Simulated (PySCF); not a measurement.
# Al13N13H16: core-level calculation

- system: Al13N13H16
- method: delta-SCF UKS SCAN, pcX-2 on the ionised atom, pcseg-1 elsewhere, spin-free X2C (atomic blocks) (PySCF 2.14.0)

The geometry comes from this level: GFN2-xTB.

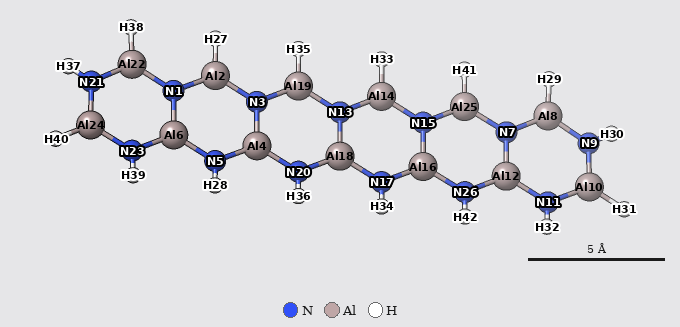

The input geometry (ball-and-stick view, seen at a tilt; atoms are numbered from 1 in the order of the input). Sticks mark near contacts. Bond lengths as drawn: Al–H 1.53 to 1.54 Å, Al–N 1.80 to 1.83 Å and H–N 1.02 Å.

**Input**
```
{"job": {"kind": "xps", "atoms": [4, 16]}, "charge": 0, "multiplicity": 1}
N      6.349986     0.864893    -0.002439
Al     4.750361     1.717971    -0.001078
N      3.170135     0.838034    -0.001294
Al     3.168316    -0.989654    -0.000208
N      4.761099    -1.835473    -0.000034
Al     6.337491    -0.964261     0.000338
N     -6.350175     0.864235    -0.000093
Al    -7.929034     1.756322    -0.000712
N     -9.479722     0.826015     0.001443
Al    -9.509908    -0.981333    -0.000168
N     -7.927589    -1.836529    -0.000180
Al    -6.337131    -0.964968     0.000371
N     -0.000511     0.835362     0.001368
Al    -1.584993     1.710317    -0.000066
N     -3.170811     0.836905     0.000748
Al    -3.168240    -0.990227     0.002137
N     -1.585313    -1.849767     0.002248
Al    -0.000238    -0.992006     0.001609
Al     1.583753     1.710729    -0.000234
N      1.585104    -1.849499    -0.000677
N      9.479766     0.826214    -0.001691
Al     7.929084     1.756622    -0.001035
N      7.927750    -1.835586     0.000996
Al     9.510041    -0.980815     0.000969
Al    -4.750583     1.717355     0.001646
N     -4.760621    -1.836018     0.002594
H      4.746517     3.254394    -0.002080
H      4.768052    -2.851696     0.000879
H     -7.969384     3.285816    -0.002817
H    -10.355108     1.346606     0.001832
H    -10.839070    -1.732446    -0.000427
H     -7.887109    -2.853088    -0.000745
H     -1.584478     3.245851    -0.003857
H     -1.586125    -2.865575     0.002922
H      1.582934     3.246323    -0.002496
H      1.586507    -2.865379    -0.001286
H     10.354846     1.347241    -0.001708
H      7.969878     3.286334    -0.002717
H      7.887321    -2.852070     0.002403
H     10.838686    -1.731938     0.000534
H     -4.747522     3.253893     0.005858
H     -4.768136    -2.852184     0.003768
```

The first line tells a small driver script what to run in PySCF; the rest is the geometry in Å.

Launch command:
```bash
OMP_NUM_THREADS=2 python <driver script> task.json out
```

**Output**
```
ground state, core basis on atom 4 (N), 527 functions
  cycle   1  E = -3877.98515934  |g| = 2.18e+00
  cycle   2  E = -3874.55532542  |g| = 4.11e+00
  cycle   3  E = -3879.00883428  |g| = 3.96e-01
  cycle   4  E = -3879.04380323  |g| = 2.67e-01
  cycle   5  E = -3879.06002302  |g| = 7.53e-02
  cycle   6  E = -3879.06170993  |g| = 1.69e-02
  cycle   7  E = -3879.06175396  |g| = 1.00e-02
  cycle   8  E = -3879.06177771  |g| = 3.54e-03
  cycle   9  E = -3879.06178355  |g| = 9.72e-04
  cycle  10  E = -3879.06178092  |g| = 3.62e-04
  E(ground) = -3879.53487356 Eh
hole in N 1s of atom 4
  cycle   1  E = -3863.51817312  |g| = 1.87e+00
  cycle   2  E = -3857.69875416  |g| = 2.92e+00
  cycle   3  E = -3851.69646128  |g| = 2.50e+00
  cycle   4  E = -3862.59738718  |g| = 1.14e+00
  cycle   5  E = -3863.91521465  |g| = 8.18e-01
  cycle   6  E = -3864.21168530  |g| = 2.88e-01
  cycle   7  E = -3864.23636116  |g| = 1.81e-01
  cycle   8  E = -3864.25317525  |g| = 9.40e-02
  cycle   9  E = -3864.25691086  |g| = 6.19e-02
  cycle  10  E = -3864.25909895  |g| = 2.60e-02
  cycle  11  E = -3864.25955723  |g| = 8.57e-03
  cycle  12  E = -3864.25958619  |g| = 4.97e-03
  cycle  13  E = -3864.25959571  |g| = 1.40e-03
  E(ion) = -3864.73030152 Eh   <S^2> = 0.7660   hole on atom = 1.000   binding energy = 402.853 eV
ground state, core basis on atom 16 (N), 527 functions
  cycle   1  E = -3879.06170224  |g| = 7.24e-02
  cycle   2  E = -3879.06165235  |g| = 2.22e-02
  cycle   3  E = -3879.06145862  |g| = 3.57e-02
  cycle   4  E = -3879.06176849  |g| = 3.47e-03
  cycle   5  E = -3879.06177339  |g| = 8.66e-04
  cycle   6  E = -3879.06177040  |g| = 2.22e-04
  E(ground) = -3879.53485752 Eh
hole in N 1s of atom 16
  cycle   1  E = -3863.51814860  |g| = 1.87e+00
  cycle   2  E = -3857.66065435  |g| = 2.94e+00
  cycle   3  E = -3854.30499928  |g| = 2.34e+00
  cycle   4  E = -3862.45896928  |g| = 1.18e+00
  cycle   5  E = -3863.95897088  |g| = 7.65e-01
  cycle   6  E = -3864.20689287  |g| = 3.04e-01
  cycle   7  E = -3864.23874110  |g| = 1.74e-01
  cycle   8  E = -3864.25505230  |g| = 8.67e-02
  cycle   9  E = -3864.25860017  |g| = 5.30e-02
  cycle  10  E = -3864.26015746  |g| = 2.54e-02
  cycle  11  E = -3864.26055785  |g| = 6.74e-03
  cycle  12  E = -3864.26057260  |g| = 4.25e-03
  cycle  13  E = -3864.26058105  |g| = 1.32e-03
  E(ion) = -3864.73125687 Eh   <S^2> = 0.7660   hole on atom = 1.000   binding energy = 402.826 eV
```

**Results in brief**

| quantity | value |
| --- | --- |
| outcome | converged |
| hardware | 2 CPU threads, shared host |
| wall time | 2.9 min (CPU time 5.1 min) |
| peak memory | 1.3 GiB |

Hardware used: 2 threads of Arm Neoverse N1. The machine was shared with other jobs.
